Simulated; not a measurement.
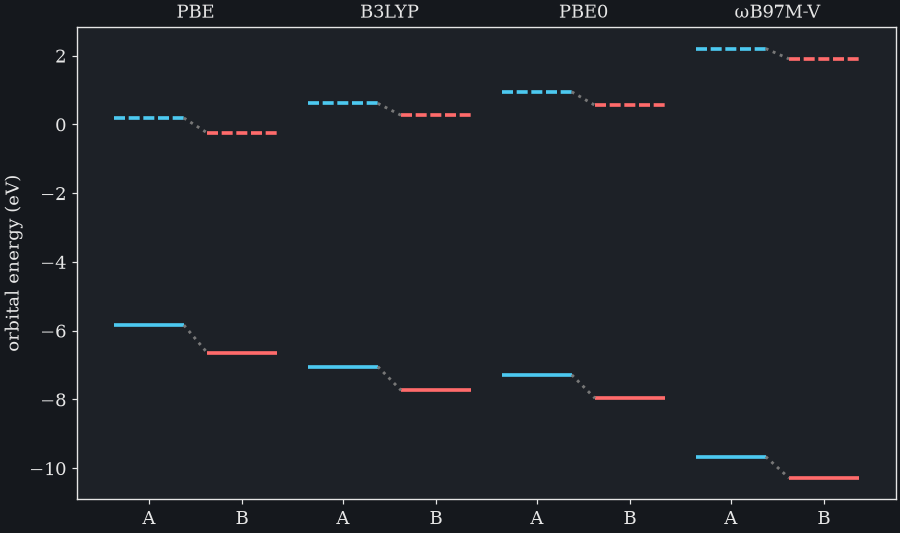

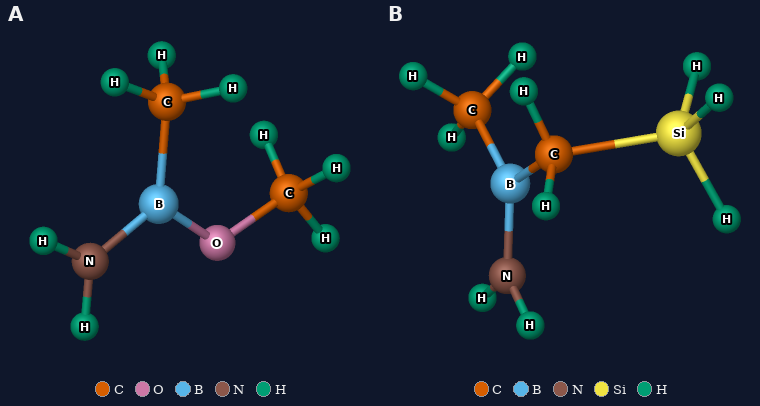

One change: A, C₂H₈BNO (SMILES COB(C)N), becomes B, C₂H₁₀BNSi (SMILES CB(N)C[SiH3]). CH₃O (bound through O) on B is replaced by CH₅Si (bound through C). HOMO (solid) and LUMO (dashed) computed in def2-TZVPP at PBE0-D4/def2-TZVP geometries, both minima by their frequencies, gas phase. Empty levels above zero depend strongly on the basis.

Question: What does the change do to HOMO and LUMO?

Answer: PBE: the HOMO falls by 0.80 eV, the LUMO falls by 0.43 eV, and the separation goes from 6.02 to 6.39 eV. B3LYP: the HOMO falls by 0.69 eV, the LUMO falls by 0.35 eV, and the separation goes from 7.66 to 8.00 eV. PBE0: the HOMO falls by 0.68 eV, the LUMO falls by 0.39 eV, and the separation goes from 8.23 to 8.52 eV. ωB97M-V: the HOMO falls by 0.62 eV, the LUMO falls by 0.30 eV, and the separation goes from 11.87 to 12.19 eV.

Question: Do the functionals agree on the effect?

Answer: They agree on the direction for both levels; the HOMO shift lies between −0.80 and −0.62 eV and the LUMO shift between −0.43 and −0.30 eV, while the separations themselves differ by up to 5.8 eV between functionals.

Known limits of this run: one conformer of each flexible molecule.
